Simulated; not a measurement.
System: GaPH (slab).

Input file:

```
crystal:
  lattice:
    - [3.8810983029, 0.0, 0.0]
    - [-1.9405491515, 3.3611297249, 0.0]
    - [0.0, 0.0, 17.3954031429]
  atoms:
    - { symbol: Ga, position: [0.3333333333, 0.6666666667, 0.2526761298] }
    - { symbol: P, position: [0.6666666667, 0.3333333333, 0.2299458062] }
    - { symbol: H, position: [0.3333333333, 0.6666666667, 0.4251354845], spin: 1.0 }
basis:
  ecutwfc: 420
kpoints:
  mp_grid: { grid: [9, 9, 1] }
hamiltonian:
  xc: pbe
  dispersion: d3bj
scf:
  occupations: { method: gaussian, width: 0.05 }
output:
  forces: true
  eigenvalues: true
  populations: true
  write_density: true
  write_potential: true
  elf: true
  volumetric_format: npy
magnetization:
  spin_polarized: true
efield:
  axis: 3
  dipole_correction: true
  ramp_width: 0.04
```

Run with:

```sh
dft run input.yaml --threads 1 --pin off --max-ram 3072MiB --backend cpu --events-out ev --progress --plain --runs-dir out
```

Spin-polarised.

Theory: DFT PBE+D3(BJ), scalar-relativistic, plane waves, PAW.

Q: What will maps of the valence pseudo-density, electron localisation function and spin density show?

A: Ga–P (2.28 Å): ρ is about 0.61 e/Å³ halfway; the ELF peaks at about 0.90 in the valence shell of P, 0.8 Å from its nucleus, and is about 0.75 at the midpoint.
Ga–H (3.00 Å): ρ is about 0.06 e/Å³ halfway; the ELF climbs to about 1 towards the hydrogen.
The spin density sits on H: +0.8 μB in one cell of 3 atoms: a single local moment. The cell of the calculation (3 atoms) carries 1.0 μB of net spin moment.

Q: Does the calculation make it a metal, or give it a gap?

A: It is gapped, with a Kohn–Sham gap of 1.4 eV on the k-point mesh (the band edges may lie off the mesh, which would make the gap smaller).

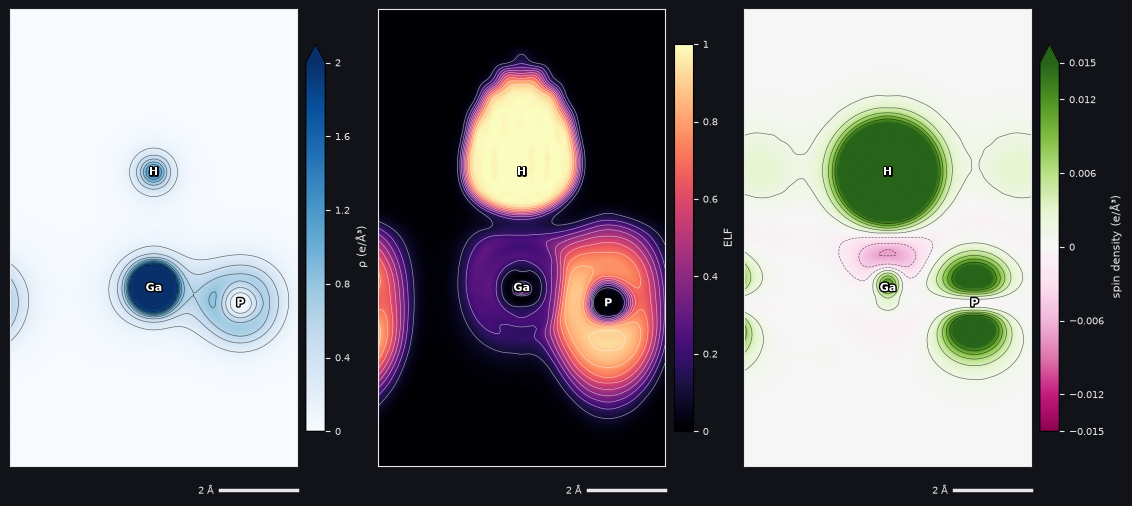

Computed valence pseudo-density, electron localisation function and spin density on the (110) plane of the calculation cell, a cut from vacuum to vacuum, in this order. 

In a PAW calculation such maps are meaningful between the atoms, not at the nuclei.

Time and hardware: the PBE+D3(BJ) single point behind this (3 atoms in its input) took 11 s on one thread of Intel Xeon Platinum 8275CL (Skylake/Cascade Lake), with a peak memory of 0.49 GiB. The host was shared with other jobs. The program was a development build.
